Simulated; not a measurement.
# Molecular dynamics of SiNH6Cl (part 1 of 3)

The run: molecular dynamics of SiNH6Cl. Method and program: RKS PBE0-D4/def2-SVP.

It belongs to a series of runs on one base structure; here: dynamics from the highest image of the converged band. Figures and captions count atoms from 1; the log counts them from 0 in places.

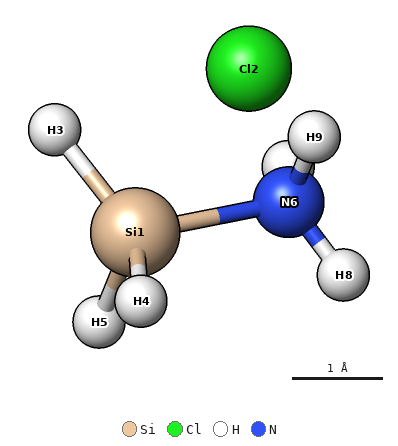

**Figure 1.** The input geometry (ball-and-stick view, seen at a tilt; atoms are numbered from 1 in the order of the input). Bond lengths as drawn: H–N 1.02 to 1.09 Å, H–Si 1.48 to 1.51 Å and N–Si 1.89 Å.

### Input file
```yaml
crystal:
  periodic: [false, false, false]
  atoms:
    - { symbol: Si, position_ang: [-0.325516, 0.065465, -0.131011] }
    - { symbol: Cl, position_ang: [0.239058, 0.676869, 2.477263] }
    - { symbol: H, position_ang: [0.712763, -0.95344, 0.131789] }
    - { symbol: H, position_ang: [-0.027516, 1.505354, -0.28413] }
    - { symbol: H, position_ang: [-0.954765, -0.345913, -1.44354] }
    - { symbol: "N", position_ang: [-1.861321, -0.219244, 0.928576] }
    - { symbol: H, position_ang: [-2.185968, -1.188475, 0.93539] }
    - { symbol: H, position_ang: [-2.646955, 0.387284, 0.684] }
    - { symbol: H, position_ang: [-1.40028, 0.072102, 1.876664] }
basis:
  gaussian: { orbitals: def2-SVP }
hamiltonian:
  xc: pbe0
  dispersion: d4
md:
  timestep: 0.5
  n_steps: 200
  ensemble: nve
  temperature: 100.0
  initial_velocities: maxwell_boltzmann
  seed: 8338
```

Machine: 1 thread of Arm Neoverse V2, 24 GiB of memory available, shared host.

Launch command:
```bash
dft run input.yaml --threads 1 --pin off --max-ram 2048MiB --backend cpu --events-out ev --progress --plain --runs-dir out
```

### The program's output
```
Engine: dft, aarch64-unknown-linux-gnu
Functional definition: PBE0
  parameter a = 0.25
  parameter kappa = 0.804
  parameter beta = 0.06672455060314922
  exchange = (1 - a)*pbe_x(kappa = kappa, mu = beta*pi^2/3) + a*exact_x
  correlation = pbe_c(beta = beta)
833 factors; integrals over basis functions are off by at most 5.8e-4 eV
mean field evaluation 1: about -21968.6717 eV, gradient 3.8e1 eV
mean field evaluation 2: about -21967.7499 eV, gradient 4.3e1 eV
mean field evaluation 4: about -21971.5349 eV, gradient 1.2e0 eV
mean field evaluation 8: about -21971.5459 eV, gradient 1.1e-2 eV
mean field -21971.54586531 eV, -807.4394177014 hartree, gradient 9.2e-6 eV, S^2 0.000000; 0 other end points of the search recorded, 0 dependent functions left out
the calculation of the forces begins
reference -21971.54588785 eV, -807.4394185299 hartree; 22, 22 occupied and 58, 58 virtual orbitals, 833 factors
md step     0: t =     0.00 fs  T =   100.0 K  F+E_penalty+E_count = -21971.68494833 eV  E_kin = 0.090482 eV  conserved = -21971.59446633 eV  (24 SCF iters)
these checks for a lower state are left out or cut short: starts, cluster_reference, orbital_swaps, neighbouring_geometries, increment
833 factors; integrals over basis functions are off by at most 5.7e-4 eV
mean field evaluation 16: about -21971.5439 eV, gradient 5.1e-1 eV
mean field -21971.54475569 eV, -807.4393769237 hartree, gradient 5.5e-6 eV, S^2 0.000000; 0 other end points of the search recorded, 0 dependent functions left out
the calculation of the forces begins
reference -21971.54477822 eV, -807.4393777516 hartree; 22, 22 occupied and 58, 58 virtual orbitals, 833 factors
md step     1: t =     0.50 fs  T =    98.8 K  F+E_penalty+E_count = -21971.68387922 eV  E_kin = 0.089430 eV  conserved = -21971.59444928 eV  (23 SCF iters)
[... from here on the SCF iterations and repeated set-up lines of each step are left out, up to the last step ...]
md step     2: t =     1.00 fs  T =    95.6 K  F+E_penalty+E_count = -21971.68092739 eV  E_kin = 0.086525 eV  conserved = -21971.59440241 eV  (22 SCF iters)
md step     3: t =     1.50 fs  T =    91.2 K  F+E_penalty+E_count = -21971.67681913 eV  E_kin = 0.082476 eV  conserved = -21971.59434301 eV  (23 SCF iters)
md step     4: t =     2.00 fs  T =    86.4 K  F+E_penalty+E_count = -21971.67248200 eV  E_kin = 0.078190 eV  conserved = -21971.59429169 eV  (23 SCF iters)
md step     5: t =     2.50 fs  T =    82.3 K  F+E_penalty+E_count = -21971.66871826 eV  E_kin = 0.074453 eV  conserved = -21971.59426515 eV  (23 SCF iters)
md step     6: t =     3.00 fs  T =    79.2 K  F+E_penalty+E_count = -21971.66594795 eV  E_kin = 0.071680 eV  conserved = -21971.59426795 eV  (23 SCF iters)
md step     7: t =     3.50 fs  T =    77.2 K  F+E_penalty+E_count = -21971.66413724 eV  E_kin = 0.069846 eV  conserved = -21971.59429162 eV  (23 SCF iters)
md step     8: t =     4.00 fs  T =    75.8 K  F+E_penalty+E_count = -21971.66292519 eV  E_kin = 0.068604 eV  conserved = -21971.59432088 eV  (23 SCF iters)
md step     9: t =     4.50 fs  T =    74.6 K  F+E_penalty+E_count = -21971.66186081 eV  E_kin = 0.067519 eV  conserved = -21971.59434132 eV  (23 SCF iters)
md step    10: t =     5.00 fs  T =    73.3 K  F+E_penalty+E_count = -21971.66062445 eV  E_kin = 0.066278 eV  conserved = -21971.59434624 eV  (23 SCF iters)
md step    11: t =     5.50 fs  T =    71.6 K  F+E_penalty+E_count = -21971.65913525 eV  E_kin = 0.064798 eV  conserved = -21971.59433775 eV  (22 SCF iters)
md step    12: t =     6.00 fs  T =    69.8 K  F+E_penalty+E_count = -21971.65752211 eV  E_kin = 0.063198 eV  conserved = -21971.59432427 eV  (22 SCF iters)
md step    13: t =     6.50 fs  T =    68.2 K  F+E_penalty+E_count = -21971.65599655 eV  E_kin = 0.061682 eV  conserved = -21971.59431493 eV  (22 SCF iters)
md step    14: t =     7.00 fs  T =    66.7 K  F+E_penalty+E_count = -21971.65470321 eV  E_kin = 0.060386 eV  conserved = -21971.59431719 eV  (22 SCF iters)
md step    15: t =     7.50 fs  T =    65.5 K  F+E_penalty+E_count = -21971.65361008 eV  E_kin = 0.059279 eV  conserved = -21971.59433134 eV  (22 SCF iters)
md step    16: t =     8.00 fs  T =    64.3 K  F+E_penalty+E_count = -21971.65249420 eV  E_kin = 0.058142 eV  conserved = -21971.59435246 eV  (23 SCF iters)
md step    17: t =     8.50 fs  T =    62.6 K  F+E_penalty+E_count = -21971.65102402 eV  E_kin = 0.056654 eV  conserved = -21971.59437049 eV  (22 SCF iters)
md step    18: t =     9.00 fs  T =    60.3 K  F+E_penalty+E_count = -21971.64891814 eV  E_kin = 0.054544 eV  conserved = -21971.59437440 eV  (23 SCF iters)
md step    19: t =     9.50 fs  T =    57.2 K  F+E_penalty+E_count = -21971.64611723 eV  E_kin = 0.051760 eV  conserved = -21971.59435725 eV  (23 SCF iters)
md step    20: t =    10.00 fs  T =    53.7 K  F+E_penalty+E_count = -21971.64289060 eV  E_kin = 0.048570 eV  conserved = -21971.59432045 eV  (23 SCF iters)
md step    21: t =    10.50 fs  T =    50.3 K  F+E_penalty+E_count = -21971.63980932 eV  E_kin = 0.045534 eV  conserved = -21971.59427570 eV  (25 SCF iters)
md step    22: t =    11.00 fs  T =    47.9 K  F+E_penalty+E_count = -21971.63756447 eV  E_kin = 0.043324 eV  conserved = -21971.59424088 eV  (22 SCF iters)
md step    23: t =    11.50 fs  T =    46.9 K  F+E_penalty+E_count = -21971.63668977 eV  E_kin = 0.042457 eV  conserved = -21971.59423249 eV  (21 SCF iters)
md step    24: t =    12.00 fs  T =    47.6 K  F+E_penalty+E_count = -21971.63731035 eV  E_kin = 0.043054 eV  conserved = -21971.59425672 eV  (21 SCF iters)
md step    25: t =    12.50 fs  T =    49.5 K  F+E_penalty+E_count = -21971.63904969 eV  E_kin = 0.044744 eV  conserved = -21971.59430565 eV  (22 SCF iters)
md step    26: t =    13.00 fs  T =    51.7 K  F+E_penalty+E_count = -21971.64115151 eV  E_kin = 0.046791 eV  conserved = -21971.59436074 eV  (22 SCF iters)
md step    27: t =    13.50 fs  T =    53.4 K  F+E_penalty+E_count = -21971.64276310 eV  E_kin = 0.048361 eV  conserved = -21971.59440217 eV  (23 SCF iters)
md step    28: t =    14.00 fs  T =    54.0 K  F+E_penalty+E_count = -21971.64324406 eV  E_kin = 0.048827 eV  conserved = -21971.59441690 eV  (23 SCF iters)
md step    29: t =    14.50 fs  T =    53.0 K  F+E_penalty+E_count = -21971.64236852 eV  E_kin = 0.047965 eV  conserved = -21971.59440339 eV  (23 SCF iters)
md step    30: t =    15.00 fs  T =    50.8 K  F+E_penalty+E_count = -21971.64035134 eV  E_kin = 0.045981 eV  conserved = -21971.59437035 eV  (23 SCF iters)
md step    31: t =    15.50 fs  T =    47.9 K  F+E_penalty+E_count = -21971.63771510 eV  E_kin = 0.043384 eV  conserved = -21971.59433157 eV  (23 SCF iters)
md step    32: t =    16.00 fs  T =    45.1 K  F+E_penalty+E_count = -21971.63507212 eV  E_kin = 0.040772 eV  conserved = -21971.59430017 eV  (22 SCF iters)
md step    33: t =    16.50 fs  T =    42.7 K  F+E_penalty+E_count = -21971.63291311 eV  E_kin = 0.038627 eV  conserved = -21971.59428570 eV  (22 SCF iters)
md step    34: t =    17.00 fs  T =    41.1 K  F+E_penalty+E_count = -21971.63146887 eV  E_kin = 0.037180 eV  conserved = -21971.59428891 eV  (22 SCF iters)
md step    35: t =    17.50 fs  T =    40.2 K  F+E_penalty+E_count = -21971.63069181 eV  E_kin = 0.036388 eV  conserved = -21971.59430428 eV  (22 SCF iters)
md step    36: t =    18.00 fs  T =    39.8 K  F+E_penalty+E_count = -21971.63034539 eV  E_kin = 0.036024 eV  conserved = -21971.59432155 eV  (22 SCF iters)
md step    37: t =    18.50 fs  T =    39.6 K  F+E_penalty+E_count = -21971.63016443 eV  E_kin = 0.035834 eV  conserved = -21971.59433048 eV  (22 SCF iters)
md step    38: t =    19.00 fs  T =    39.4 K  F+E_penalty+E_count = -21971.63001435 eV  E_kin = 0.035689 eV  conserved = -21971.59432560 eV  (22 SCF iters)
md step    39: t =    19.50 fs  T =    39.4 K  F+E_penalty+E_count = -21971.62997275 eV  E_kin = 0.035663 eV  conserved = -21971.59431001 eV  (22 SCF iters)
md step    40: t =    20.00 fs  T =    39.8 K  F+E_penalty+E_count = -21971.63027989 eV  E_kin = 0.035985 eV  conserved = -21971.59429470 eV  (22 SCF iters)
md step    41: t =    20.50 fs  T =    40.8 K  F+E_penalty+E_count = -21971.63116795 eV  E_kin = 0.036875 eV  conserved = -21971.59429321 eV  (22 SCF iters)
md step    42: t =    21.00 fs  T =    42.4 K  F+E_penalty+E_count = -21971.63265269 eV  E_kin = 0.038339 eV  conserved = -21971.59431356 eV  (22 SCF iters)
md step    43: t =    21.50 fs  T =    44.3 K  F+E_penalty+E_count = -21971.63441250 eV  E_kin = 0.040060 eV  conserved = -21971.59435216 eV  (23 SCF iters)
md step    44: t =    22.00 fs  T =    45.8 K  F+E_penalty+E_count = -21971.63584591 eV  E_kin = 0.041452 eV  conserved = -21971.59439399 eV  (25 SCF iters)
md step    45: t =    22.50 fs  T =    46.3 K  F+E_penalty+E_count = -21971.63630131 eV  E_kin = 0.041881 eV  conserved = -21971.59442033 eV  (22 SCF iters)
md step    46: t =    23.00 fs  T =    45.3 K  F+E_penalty+E_count = -21971.63536817 eV  E_kin = 0.040950 eV  conserved = -21971.59441805 eV  (22 SCF iters)
md step    47: t =    23.50 fs  T =    42.8 K  F+E_penalty+E_count = -21971.63308453 eV  E_kin = 0.038700 eV  conserved = -21971.59438469 eV  (22 SCF iters)
md step    48: t =    24.00 fs  T =    39.4 K  F+E_penalty+E_count = -21971.62996705 eV  E_kin = 0.035636 eV  conserved = -21971.59433123 eV  (23 SCF iters)
md step    49: t =    24.50 fs  T =    36.0 K  F+E_penalty+E_count = -21971.62684788 eV  E_kin = 0.032572 eV  conserved = -21971.59427550 eV  (23 SCF iters)
md step    50: t =    25.00 fs  T =    33.6 K  F+E_penalty+E_count = -21971.62459760 eV  E_kin = 0.030362 eV  conserved = -21971.59423567 eV  (22 SCF iters)
md step    51: t =    25.50 fs  T =    32.7 K  F+E_penalty+E_count = -21971.62384028 eV  E_kin = 0.029617 eV  conserved = -21971.59422372 eV  (22 SCF iters)
md step    52: t =    26.00 fs  T =    33.7 K  F+E_penalty+E_count = -21971.62476206 eV  E_kin = 0.030520 eV  conserved = -21971.59424255 eV  (22 SCF iters)
md step    53: t =    26.50 fs  T =    36.2 K  F+E_penalty+E_count = -21971.62706985 eV  E_kin = 0.032786 eV  conserved = -21971.59428433 eV  (22 SCF iters)
md step    54: t =    27.00 fs  T =    39.5 K  F+E_penalty+E_count = -21971.63011157 eV  E_kin = 0.035778 eV  conserved = -21971.59433404 eV  (22 SCF iters)
md step    55: t =    27.50 fs  T =    42.8 K  F+E_penalty+E_count = -21971.63311207 eV  E_kin = 0.038738 eV  conserved = -21971.59437429 eV  (22 SCF iters)
md step    56: t =    28.00 fs  T =    45.4 K  F+E_penalty+E_count = -21971.63544468 eV  E_kin = 0.041053 eV  conserved = -21971.59439167 eV  (22 SCF iters)
md step    57: t =    28.50 fs  T =    46.9 K  F+E_penalty+E_count = -21971.63683948 eV  E_kin = 0.042457 eV  conserved = -21971.59438212 eV  (22 SCF iters)
md step    58: t =    29.00 fs  T =    47.6 K  F+E_penalty+E_count = -21971.63744368 eV  E_kin = 0.043090 eV  conserved = -21971.59435320 eV  (22 SCF iters)
md step    59: t =    29.50 fs  T =    47.9 K  F+E_penalty+E_count = -21971.63770303 eV  E_kin = 0.043382 eV  conserved = -21971.59432095 eV  (22 SCF iters)
md step    60: t =    30.00 fs  T =    48.4 K  F+E_penalty+E_count = -21971.63811421 eV  E_kin = 0.043812 eV  conserved = -21971.59430193 eV  (22 SCF iters)
md step    61: t =    30.50 fs  T =    49.4 K  F+E_penalty+E_count = -21971.63896988 eV  E_kin = 0.044665 eV  conserved = -21971.59430479 eV  (22 SCF iters)
md step    62: t =    31.00 fs  T =    50.7 K  F+E_penalty+E_count = -21971.64022709 eV  E_kin = 0.045902 eV  conserved = -21971.59432504 eV  (22 SCF iters)
md step    63: t =    31.50 fs  T =    52.2 K  F+E_penalty+E_count = -21971.64156732 eV  E_kin = 0.047217 eV  conserved = -21971.59435072 eV  (22 SCF iters)
md step    64: t =    32.00 fs  T =    53.3 K  F+E_penalty+E_count = -21971.64259294 eV  E_kin = 0.048226 eV  conserved = -21971.59436689 eV  (22 SCF iters)
md step    65: t =    32.50 fs  T =    53.8 K  F+E_penalty+E_count = -21971.64304995 eV  E_kin = 0.048684 eV  conserved = -21971.59436581 eV  (22 SCF iters)
md step    66: t =    33.00 fs  T =    53.7 K  F+E_penalty+E_count = -21971.64294939 eV  E_kin = 0.048600 eV  conserved = -21971.59434959 eV  (22 SCF iters)
md step    67: t =    33.50 fs  T =    53.3 K  F+E_penalty+E_count = -21971.64253933 eV  E_kin = 0.048212 eV  conserved = -21971.59432753 eV  (25 SCF iters)
md step    68: t =    34.00 fs  T =    52.9 K  F+E_penalty+E_count = -21971.64216013 eV  E_kin = 0.047849 eV  conserved = -21971.59431156 eV  (22 SCF iters)
md step    69: t =    34.50 fs  T =    52.8 K  F+E_penalty+E_count = -21971.64206160 eV  E_kin = 0.047752 eV  conserved = -21971.59431010 eV  (22 SCF iters)
md step    70: t =    35.00 fs  T =    53.0 K  F+E_penalty+E_count = -21971.64226979 eV  E_kin = 0.047945 eV  conserved = -21971.59432492 eV  (22 SCF iters)
md step    71: t =    35.50 fs  T =    53.3 K  F+E_penalty+E_count = -21971.64255664 eV  E_kin = 0.048206 eV  conserved = -21971.59435078 eV  (22 SCF iters)
md step    72: t =    36.00 fs  T =    53.2 K  F+E_penalty+E_count = -21971.64252245 eV  E_kin = 0.048145 eV  conserved = -21971.59437717 eV  (22 SCF iters)
md step    73: t =    36.50 fs  T =    52.4 K  F+E_penalty+E_count = -21971.64176096 eV  E_kin = 0.047369 eV  conserved = -21971.59439213 eV  (23 SCF iters)
md step    74: t =    37.00 fs  T =    50.5 K  F+E_penalty+E_count = -21971.64004699 eV  E_kin = 0.045660 eV  conserved = -21971.59438678 eV  (23 SCF iters)
md step    75: t =    37.50 fs  T =    47.6 K  F+E_penalty+E_count = -21971.63747406 eV  E_kin = 0.043114 eV  conserved = -21971.59435956 eV  (22 SCF iters)
md step    76: t =    38.00 fs  T =    44.4 K  F+E_penalty+E_count = -21971.63447686 eV  E_kin = 0.040158 eV  conserved = -21971.59431854 eV  (22 SCF iters)
md step    77: t =    38.50 fs  T =    41.4 K  F+E_penalty+E_count = -21971.63170578 eV  E_kin = 0.037427 eV  conserved = -21971.59427831 eV  (22 SCF iters)
md step    78: t =    39.00 fs  T =    39.3 K  F+E_penalty+E_count = -21971.62978876 eV  E_kin = 0.035533 eV  conserved = -21971.59425616 eV  (22 SCF iters)
md step    79: t =    39.50 fs  T =    38.5 K  F+E_penalty+E_count = -21971.62906908 eV  E_kin = 0.034807 eV  conserved = -21971.59426219 eV  (22 SCF iters)
md step    80: t =    40.00 fs  T =    38.9 K  F+E_penalty+E_count = -21971.62945174 eV  E_kin = 0.035158 eV  conserved = -21971.59429390 eV  (22 SCF iters)
md step    81: t =    40.50 fs  T =    39.9 K  F+E_penalty+E_count = -21971.63044201 eV  E_kin = 0.036105 eV  conserved = -21971.59433723 eV  (23 SCF iters)
md step    82: t =    41.00 fs  T =    40.9 K  F+E_penalty+E_count = -21971.63136315 eV  E_kin = 0.036990 eV  conserved = -21971.59437331 eV  (23 SCF iters)
md step    83: t =    41.50 fs  T =    41.2 K  F+E_penalty+E_count = -21971.63164569 eV  E_kin = 0.037258 eV  conserved = -21971.59438816 eV  (23 SCF iters)
md step    84: t =    42.00 fs  T =    40.5 K  F+E_penalty+E_count = -21971.63104682 eV  E_kin = 0.036669 eV  conserved = -21971.59437824 eV  (23 SCF iters)
md step    85: t =    42.50 fs  T =    39.1 K  F+E_penalty+E_count = -21971.62970975 eV  E_kin = 0.035359 eV  conserved = -21971.59435046 eV  (23 SCF iters)
md step    86: t =    43.00 fs  T =    37.3 K  F+E_penalty+E_count = -21971.62805923 eV  E_kin = 0.033741 eV  conserved = -21971.59431799 eV  (22 SCF iters)
md step    87: t =    43.50 fs  T =    35.7 K  F+E_penalty+E_count = -21971.62659982 eV  E_kin = 0.032306 eV  conserved = -21971.59429375 eV  (22 SCF iters)
md step    88: t =    44.00 fs  T =    34.7 K  F+E_penalty+E_count = -21971.62571205 eV  E_kin = 0.031426 eV  conserved = -21971.59428597 eV  (22 SCF iters)
md step    89: t =    44.50 fs  T =    34.5 K  F+E_penalty+E_count = -21971.62552071 eV  E_kin = 0.031225 eV  conserved = -21971.59429595 eV  (22 SCF iters)
md step    90: t =    45.00 fs  T =    34.9 K  F+E_penalty+E_count = -21971.62587220 eV  E_kin = 0.031554 eV  conserved = -21971.59431830 eV  (25 SCF iters)
md step    91: t =    45.50 fs  T =    35.4 K  F+E_penalty+E_count = -21971.62641793 eV  E_kin = 0.032074 eV  conserved = -21971.59434352 eV  (22 SCF iters)
md step    92: t =    46.00 fs  T =    35.8 K  F+E_penalty+E_count = -21971.62676759 eV  E_kin = 0.032407 eV  conserved = -21971.59436051 eV  (22 SCF iters)
md step    93: t =    46.50 fs  T =    35.7 K  F+E_penalty+E_count = -21971.62666140 eV  E_kin = 0.032300 eV  conserved = -21971.59436137 eV  (22 SCF iters)
md step    94: t =    47.00 fs  T =    35.1 K  F+E_penalty+E_count = -21971.62609371 eV  E_kin = 0.031750 eV  conserved = -21971.59434396 eV  (22 SCF iters)
md step    95: t =    47.50 fs  T =    34.3 K  F+E_penalty+E_count = -21971.62533697 eV  E_kin = 0.031021 eV  conserved = -21971.59431586 eV  (22 SCF iters)
md step    96: t =    48.00 fs  T =    33.8 K  F+E_penalty+E_count = -21971.62483339 eV  E_kin = 0.030544 eV  conserved = -21971.59428916 eV  (22 SCF iters)
md step    97: t =    48.50 fs  T =    34.0 K  F+E_penalty+E_count = -21971.62499922 eV  E_kin = 0.030722 eV  conserved = -21971.59427707 eV  (22 SCF iters)
md step    98: t =    49.00 fs  T =    35.1 K  F+E_penalty+E_count = -21971.62602352 eV  E_kin = 0.031738 eV  conserved = -21971.59428577 eV  (22 SCF iters)
md step    99: t =    49.50 fs  T =    37.0 K  F+E_penalty+E_count = -21971.62777207 eV  E_kin = 0.033461 eV  conserved = -21971.59431112 eV  (22 SCF iters)
md step   100: t =    50.00 fs  T =    39.2 K  F+E_penalty+E_count = -21971.62985060 eV  E_kin = 0.035510 eV  conserved = -21971.59434102 eV  (22 SCF iters)
md step   101: t =    50.50 fs  T =    41.4 K  F+E_penalty+E_count = -21971.63179279 eV  E_kin = 0.037431 eV  conserved = -21971.59436176 eV  (22 SCF iters)
md step   102: t =    51.00 fs  T =    43.0 K  F+E_penalty+E_count = -21971.63327073 eV  E_kin = 0.038905 eV  conserved = -21971.59436548 eV  (23 SCF iters)
md step   103: t =    51.50 fs  T =    44.1 K  F+E_penalty+E_count = -21971.63421803 eV  E_kin = 0.039865 eV  conserved = -21971.59435308 eV  (23 SCF iters)
md step   104: t =    52.00 fs  T =    44.7 K  F+E_penalty+E_count = -21971.63481706 eV  E_kin = 0.040484 eV  conserved = -21971.59433303 eV  (23 SCF iters)
md step   105: t =    52.50 fs  T =    45.4 K  F+E_penalty+E_count = -21971.63537279 eV  E_kin = 0.041057 eV  conserved = -21971.59431586 eV  (23 SCF iters)
md step   106: t =    53.00 fs  T =    46.2 K  F+E_penalty+E_count = -21971.63614821 eV  E_kin = 0.041838 eV  conserved = -21971.59430983 eV  (23 SCF iters)
md step   107: t =    53.50 fs  T =    47.4 K  F+E_penalty+E_count = -21971.63723585 eV  E_kin = 0.042918 eV  conserved = -21971.59431776 eV  (23 SCF iters)
```

The PBE0-D4/def2-SVP dynamics run behind this (9 atoms in its input) took 7.9 min of wall time on one thread of Arm Neoverse V2. The machine was shared, so the time is rough. The program was a development build.
